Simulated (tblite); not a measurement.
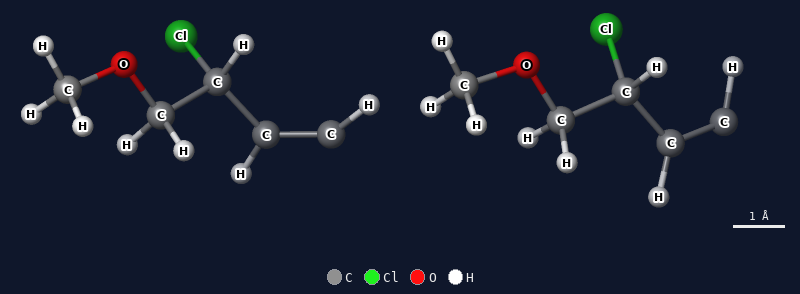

Two geometries of C5H8ClO (multiplicity 2), drawn at one scale. One is the start of a relaxation, the other its converged end. A ball-and-stick model, seen from a free direction.

Level of theory: GFN2-xTB geometry optimisation, gas phase (tblite). 

> Which geometry has the lower energy?

The left one is the relaxed one. An H atom moves most after the best rigid fit: 1.58 Å. Largest moves by element: H 1.58 Å, Cl 0.72 Å, C 0.71 Å, O 0.05 Å. Among the contacts that change: C–C 1.341 → 1.289 Å, C–H 1.102 → 1.064 Å, C–H 1.125 → 1.091 Å, C–C 1.500 → 1.521 Å. Among the angles between lasting bonds that change: C–C–H 117.7° → 139.6°, C–C–C 118.9° → 125.2°, C–C–H 119.3° → 113.1°. Among other motions, groups turn about C–C by about 65°. The energy falls by 0.549 eV in 122 geometry steps.

Run time: the GFN2-xTB geometry optimisation behind this (15 atoms in its input) took 0.79 s of wall time on one thread of Arm Neoverse V1, with a peak memory of 0.18 GiB. The host was shared with other jobs, which can slow a run.
